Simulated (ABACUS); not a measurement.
Run report: HfIn4SiO6, band-structure run (part 1 of 2)

System: HfIn4SiO6 (P1, 12 atoms in the cell).
Method: Kohn-Sham DFT of a periodic cell, r2SCAN, SG15 ONCV 1.2 PBE, no spin polarisation (ABACUS 3.10.1).

The structure was built on a prototype by a generator; it need not be a known phase. It belongs to a series of runs on one base structure; here: bands on the converged density.

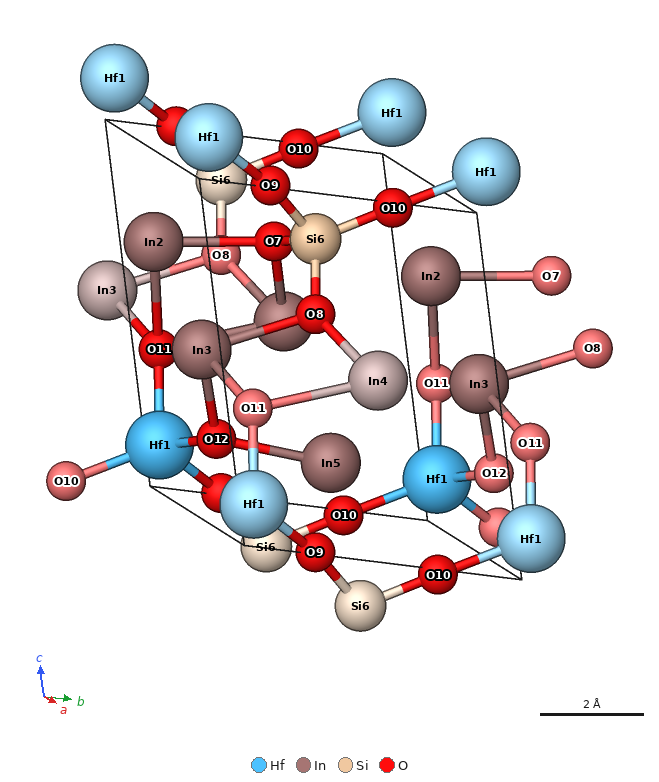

*The input geometry (ball-and-stick view of the cell of the calculation, seen slightly off an axis; neighbours outside the cell are drawn fainter; atoms are numbered from 1 in the order of the input). An atom can appear more than once, as a periodic image.*

### The input
```
INPUT_PARAMETERS
suffix              HfIn4SiO6
calculation         nscf
basis_type          pw
pseudo_dir          ./
symmetry            -1
dft_functional      MGGA_X_R2SCAN+MGGA_C_R2SCAN
ecutwfc             97.0
pseudo_rcut         7
nspin               1
nbands              77
ks_solver           dav
smearing_method     fd
smearing_sigma      0.00367493
scf_thr             1e-08
scf_nmax            100
mixing_type         broyden
mixing_beta         0.7
mixing_tau          1
init_chg            file
pw_diag_thr         1e-07
out_band            1
kpar                4
```

### File STRU
```
ATOMIC_SPECIES
Hf 178.4900 Hf_ONCV_PBE-1.2.upf
In 114.8180 In_ONCV_PBE-1.2.upf
Si 28.0850 Si_ONCV_PBE-1.2.upf
O 15.9990 O_ONCV_PBE-1.2.upf

LATTICE_CONSTANT
1.8897261246

LATTICE_VECTORS
5.6986700000 0.0038100000 0.0155900000
-0.7050600000 6.1081500000 -0.0057500000
-2.7371800000 -1.3955700000 6.6307600000

ATOMIC_POSITIONS
Direct

Hf
0.0
1
0.1179300000 0.0155600000 0.1329200000 1 1 1

In
0.0
4
0.3884200000 0.9990100000 0.7289100000 1 1 1
0.7586500000 0.0084200000 0.4958600000 1 1 1
0.2346100000 0.4884100000 0.5330000000 1 1 1
0.5964900000 0.4821100000 0.2052800000 1 1 1

Si
0.0
1
0.8677800000 0.4402900000 0.8554400000 1 1 1

O
0.0
6
0.5531600000 0.3873800000 0.7929000000 1 1 1
0.9345400000 0.3848300000 0.6559600000 1 1 1
0.9841400000 0.2621800000 0.0034700000 1 1 1
0.9908300000 0.6980600000 0.9845200000 1 1 1
0.0866500000 0.0649300000 0.3937400000 1 1 1
0.4868000000 0.1088300000 0.2179900000 1 1 1
```

### File KPT
```
K_POINTS
11
Line
0.50000000 0.00000000 0.00000000 6 // X
0.00000000 0.00000000 0.00000000 6 // G
0.00000000 -0.50000000 0.00000000 1 // Y
0.50000000 -0.50000000 0.00000000 6 // L
0.00000000 0.00000000 0.00000000 6 // G
0.00000000 0.50000000 -0.50000000 1 // Z
0.50000000 0.50000000 -0.50000000 6 // N
0.00000000 0.00000000 0.00000000 6 // G
0.00000000 0.00000000 -0.50000000 1 // M
0.50000000 0.00000000 -0.50000000 6 // R
0.00000000 0.00000000 0.00000000 1 // G
```

Run on 4 threads of Intel Xeon (Granite Rapids), 32 GiB of memory available, shared host.

Launched with:
```bash
OMP_NUM_THREADS=1 mpirun -np 4 abacus > log
```

### Log
```
ABACUS v3.10.1

               Atomic-orbital Based Ab-initio Computation at UStc

 ------------------------------------------------------------------------------------

 READING GENERAL INFORMATION
                           global_out_dir = OUT.HfIn4SiO6/
                           global_in_card = INPUT
                               pseudo_dir = ./
                              orbital_dir =
                                    DSIZE = 4
                                    GSIZE = 1

 READING UNITCELL INFORMATION
                                    ntype = 4
                  lattice constant (Bohr) = 1.88973
              lattice constant (Angstrom) = 1

 READING ATOM TYPE 1
                               atom label = Hf
                      L=0, number of zeta = 1
                      L=1, number of zeta = 1
                      L=2, number of zeta = 1
             number of atom for this type = 1

 READING ATOM TYPE 2
                               atom label = In
                      L=0, number of zeta = 1
                      L=1, number of zeta = 1
                      L=2, number of zeta = 1
             number of atom for this type = 4

 READING ATOM TYPE 3
                               atom label = Si
                      L=0, number of zeta = 1
                      L=1, number of zeta = 1
                      L=2, number of zeta = 1
             number of atom for this type = 1

 READING ATOM TYPE 4
                               atom label = O
                      L=0, number of zeta = 1
                      L=1, number of zeta = 1
                      L=2, number of zeta = 1
             number of atom for this type = 6

                        TOTAL ATOM NUMBER = 12
DIRECT COORDINATES
    atom                   x                   y                   z     mag                  vx                  vy                  vz
taud_Hf1            0.1179300000        0.0155600000        0.1329200000  0.0000        0.0000000000        0.0000000000        0.0000000000
taud_In1            0.3884200000        0.9990100000        0.7289100000  0.0000        0.0000000000        0.0000000000        0.0000000000
taud_In2            0.7586500000        0.0084200000        0.4958600000  0.0000        0.0000000000        0.0000000000        0.0000000000
taud_In3            0.2346100000        0.4884100000        0.5330000000  0.0000        0.0000000000        0.0000000000        0.0000000000
taud_In4            0.5964900000        0.4821100000        0.2052800000  0.0000        0.0000000000        0.0000000000        0.0000000000
taud_Si1            0.8677800000        0.4402900000        0.8554400000  0.0000        0.0000000000        0.0000000000        0.0000000000
taud_O1            0.5531600000        0.3873800000        0.7929000000  0.0000        0.0000000000        0.0000000000        0.0000000000
taud_O2            0.9345400000        0.3848300000        0.6559600000  0.0000        0.0000000000        0.0000000000        0.0000000000
taud_O3            0.9841400000        0.2621800000        0.0034700000  0.0000        0.0000000000        0.0000000000        0.0000000000
taud_O4            0.9908300000        0.6980600000        0.9845200000  0.0000        0.0000000000        0.0000000000        0.0000000000
taud_O5            0.0866500000        0.0649300000        0.3937400000  0.0000        0.0000000000        0.0000000000        0.0000000000
taud_O6            0.4868000000        0.1088300000        0.2179900000  0.0000        0.0000000000        0.0000000000        0.0000000000

                          Volume (Bohr^3) = 1559.23
                             Volume (A^3) = 231.054

 Lattice vectors: (Cartesian coordinate: in unit of a_0)
             +5.69867            +0.00381            +0.01559
             -0.70506            +6.10815            -0.00575
             -2.73718            -1.39557            +6.63076
 Reciprocal vectors: (Cartesian coordinate: in unit of 2 pi/a_0)
            +0.175256          +0.0203019          +0.0766188
         -0.000203503           +0.163725           +0.034375
         -0.000412233        +9.42441e-05           +0.150662
 The esolver type has been set to : ksdft_pw

                PAO radial cut off (Bohr) = 7

 Read in pseudopotential file is Hf_ONCV_PBE-1.2.upf
                     pseudopotential type = NC
          exchange-correlation functional = PBE
                 nonlocal core correction = 0
                        valence electrons = 26
                                     lmax = 3
                           number of zeta = 0
                     number of projectors = 8
                           L of projector = 0
                           L of projector = 0
                           L of projector = 1
                           L of projector = 1
                           L of projector = 2
                           L of projector = 2
                           L of projector = 3
                           L of projector = 3
 XC functional updated to : MGGA_X_R2SCAN+MGGA_C_R2SCAN
          exchange-correlation functional = MGGA_X_R2SCAN+MGGA_C_R2SCAN
                PAO radial cut off (Bohr) = 7

 Read in pseudopotential file is In_ONCV_PBE-1.2.upf
                     pseudopotential type = NC
          exchange-correlation functional = PBE
                 nonlocal core correction = 0
                        valence electrons = 13
                                     lmax = 2
                           number of zeta = 0
                     number of projectors = 6
                           L of projector = 0
                           L of projector = 0
                           L of projector = 1
                           L of projector = 1
                           L of projector = 2
                           L of projector = 2
 XC functional updated to : MGGA_X_R2SCAN+MGGA_C_R2SCAN
          exchange-correlation functional = MGGA_X_R2SCAN+MGGA_C_R2SCAN
                PAO radial cut off (Bohr) = 7

 Read in pseudopotential file is Si_ONCV_PBE-1.2.upf
                     pseudopotential type = NC
          exchange-correlation functional = PBE
                 nonlocal core correction = 0
                        valence electrons = 4
                                     lmax = 1
                           number of zeta = 0
                     number of projectors = 4
                           L of projector = 0
                           L of projector = 0
                           L of projector = 1
                           L of projector = 1
 XC functional updated to : MGGA_X_R2SCAN+MGGA_C_R2SCAN
          exchange-correlation functional = MGGA_X_R2SCAN+MGGA_C_R2SCAN
                PAO radial cut off (Bohr) = 7

 Read in pseudopotential file is O_ONCV_PBE-1.2.upf
                     pseudopotential type = NC
          exchange-correlation functional = PBE
                 nonlocal core correction = 0
                        valence electrons = 6
                                     lmax = 1
                           number of zeta = 0
                     number of projectors = 4
                           L of projector = 0
                           L of projector = 0
                           L of projector = 1
                           L of projector = 1
 XC functional updated to : MGGA_X_R2SCAN+MGGA_C_R2SCAN
          exchange-correlation functional = MGGA_X_R2SCAN+MGGA_C_R2SCAN
     initial pseudo atomic orbital number = 0

 SETUP THE ELECTRONS NUMBER
            electron number of element Hf = 26
      total electron number of element Hf = 26
            electron number of element In = 13
      total electron number of element In = 52
            electron number of element Si = 4
      total electron number of element Si = 4
             electron number of element O = 6
       total electron number of element O = 36
            AUTOSET number of electrons:  = 118
                           occupied bands = 59
                                   NBANDS = 77
                                   NLOCAL = 108

%%%%%%%%%%%%%%%%%%%%%%%%%%%%%%%%%%%%%%%%%%%%%%%%%%%%%%%%%%%%%%%%%%%%%%%%%%%%%%%%%%%%%%%%%%%%%%%%%%%%%%%%%%
 Warning: the number of valence electrons in pseudopotential > 4 for Hf: [Xe] 4f14 5d2 6s2
 Warning: the number of valence electrons in pseudopotential > 3 for In: [Kr] 4d10 5s2 5p1
 Pseudopotentials with additional electrons can yield (more) accurate outcomes, but may be less efficient.
 If you're confident that your chosen pseudopotential is appropriate, you can safely ignore this warning.
%%%%%%%%%%%%%%%%%%%%%%%%%%%%%%%%%%%%%%%%%%%%%%%%%%%%%%%%%%%%%%%%%%%%%%%%%%%%%%%%%%%%%%%%%%%%%%%%%%%%%%%%%%

 SETUP THE PLANE WAVE BASIS
 energy cutoff for charge/potential (unit:Ry) = 388
            fft grid for charge/potential = [ 72, 75, 90 ]
                        fft grid division = [ 1, 1, 1 ]
        big fft grid for charge/potential = [ 72, 75, 90 ]
                                     nbxx = 486000
                                     nrxx = 486000

 SETUP PLANE WAVES FOR CHARGE/POTENTIAL
                    number of plane waves = 201259
                         number of sticks = 3835

 PARALLEL PW FOR CHARGE/POTENTIAL
     PROC   COLUMNS(POT)             PW
        1           3835         201259
 --------------- sum -------------------
        1           3835         201259
                            number of |g| = 100624
                                  max |g| = 35.0967
                                  min |g| = 0

----------- Double Check Mixing Parameters Begin ------------
mixing_type: broyden
mixing_beta: 0.7
mixing_gg0: 1
mixing_gg0_min: 0.1
mixing_ndim: 8
----------- Double Check Mixing Parameters End ------------

 SETUP K-POINTS
                                    nspin = 1
                                   nkstot = 46
K-POINTS DIRECT COORDINATES
 KPOINTS    DIRECT_X    DIRECT_Y    DIRECT_Z  WEIGHT
       1  0.50000000  0.00000000  0.00000000  1.0000
       2  0.41666667  0.00000000  0.00000000  1.0000
       3  0.33333333  0.00000000  0.00000000  1.0000
       4  0.25000000  0.00000000  0.00000000  1.0000
       5  0.16666667  0.00000000  0.00000000  1.0000
       6  0.08333333  0.00000000  0.00000000  1.0000
       7  0.00000000  0.00000000  0.00000000  1.0000
       8  0.00000000 -0.08333333  0.00000000  1.0000
       9  0.00000000 -0.16666667  0.00000000  1.0000
      10  0.00000000 -0.25000000  0.00000000  1.0000
      11  0.00000000 -0.33333333  0.00000000  1.0000
      12  0.00000000 -0.41666667  0.00000000  1.0000
      13  0.00000000 -0.50000000  0.00000000  1.0000
      14  0.50000000 -0.50000000  0.00000000  1.0000
      15  0.41666667 -0.41666667  0.00000000  1.0000
      16  0.33333333 -0.33333333  0.00000000  1.0000
      17  0.25000000 -0.25000000  0.00000000  1.0000
      18  0.16666667 -0.16666667  0.00000000  1.0000
      19  0.08333333 -0.08333333  0.00000000  1.0000
      20  0.00000000  0.00000000  0.00000000  1.0000
      21  0.00000000  0.08333333 -0.08333333  1.0000
      22  0.00000000  0.16666667 -0.16666667  1.0000
      23  0.00000000  0.25000000 -0.25000000  1.0000
      24  0.00000000  0.33333333 -0.33333333  1.0000
      25  0.00000000  0.41666667 -0.41666667  1.0000
      26  0.00000000  0.50000000 -0.50000000  1.0000
      27  0.50000000  0.50000000 -0.50000000  1.0000
      28  0.41666667  0.41666667 -0.41666667  1.0000
      29  0.33333333  0.33333333 -0.33333333  1.0000
      30  0.25000000  0.25000000 -0.25000000  1.0000
[... 16 further k points ...]

           k-point number in this process = 12
       minimum distributed K point number = 11

[... K-POINTS CARTESIAN COORDINATES: 12 rows ...]

[... K-POINTS DIRECT COORDINATES: 12 rows ...]

 SETUP PLANE WAVES FOR WAVE FUNCTIONS
     energy cutoff for wavefunc (unit:Ry) = 97
              fft grid for wave functions = [ 72, 75, 90 ]
                    number of plane waves = 27693
                         number of sticks = 1027

 PARALLEL PW FOR WAVE FUNCTIONS
     PROC   COLUMNS(POT)             PW
        1           1027          27693
 --------------- sum -------------------
        1           1027          27693

 SETUP NONLOCAL PSEUDOPOTENTIALS IN PLANE WAVE BASIS
 Hf non-local projectors:
 projector 1 L=0
 projector 2 L=0
 projector 3 L=1
 projector 4 L=1
 projector 5 L=2
 projector 6 L=2
 projector 7 L=3
 projector 8 L=3
 In non-local projectors:
 projector 1 L=0
 projector 2 L=0
 projector 3 L=1
 projector 4 L=1
 projector 5 L=2
 projector 6 L=2
 Si non-local projectors:
 projector 1 L=0
 projector 2 L=0
 projector 3 L=1
 projector 4 L=1
 O non-local projectors:
 projector 1 L=0
 projector 2 L=0
 projector 3 L=1
 projector 4 L=1
      TOTAL NUMBER OF NONLOCAL PROJECTORS = 160

 Init Non-Local PseudoPotential table :
 Init Non-Local-Pseudopotential done.

                                     npwx = 25200

 -------------------------------------------
 NONSELF-CONSISTENT
 -------------------------------------------

                                 init_chg = file
 try to read charge from file
 Read in the charge density: OUT.HfIn4SiO6//HfIn4SiO6-CHARGE-DENSITY.restart
 try to read kinetic energy density from file
 Read in the kinetic energy density: OUT.HfIn4SiO6//HfIn4SiO6-TAU-DENSITY.restart

 PW ALGORITHM --------------- ION=   1  ELEC=   1--------------------------------

 k(1/46) Iter steps (avg)=23 threshold=1e-07
 k(2/46) Iter steps (avg)=22 threshold=1e-07
 k(3/46) Iter steps (avg)=27 threshold=1e-07
 k(4/46) Iter steps (avg)=25 threshold=1e-07
 k(5/46) Iter steps (avg)=23 threshold=1e-07
 k(6/46) Iter steps (avg)=23 threshold=1e-07
 k(7/46) Iter steps (avg)=22 threshold=1e-07
 k(8/46) Iter steps (avg)=24 threshold=1e-07
 k(9/46) Iter steps (avg)=26 threshold=1e-07
 k(10/46) Iter steps (avg)=29 threshold=1e-07
 k(11/46) Iter steps (avg)=26 threshold=1e-07
 k(12/46) Iter steps (avg)=24 threshold=1e-07
[... levels at 12 k points of this process ...]

 Density error is 0.00000000000
                          Error Threshold = 1.00000000000e-07
----------------------------------------------------------
     Energy           Rydberg                 eV
----------------------------------------------------------
 E_KohnSham     -1061.6896700417     -14445.0290203073
 E_KS(sigma->0) -1061.6896700321     -14445.0290201762
 E_Harris       -1061.6896700417     -14445.0290203073
 E_band         -37.7564556448       -513.7029330542
 E_one_elec     -602.2592364581      -8194.1572889590
 E_Hartree      375.0145061098       5102.3341157490
 E_xc           -134.9394968189      -1835.9460419898
 E_Ewald        -699.5054428553      -9517.2598048453
 E_entropy(-TS) -0.0000000193        -0.0000002622
 E_descf        0.0000000000         0.0000000000
 E_exx          0.0000000000         0.0000000000
 E_Fermi        0.6448764674         8.7739944623
----------------------------------------------------------

 charge density convergence is achieved
 final etot is -14445.029020 eV
 EFERMI = 8.7739944623 eV
```
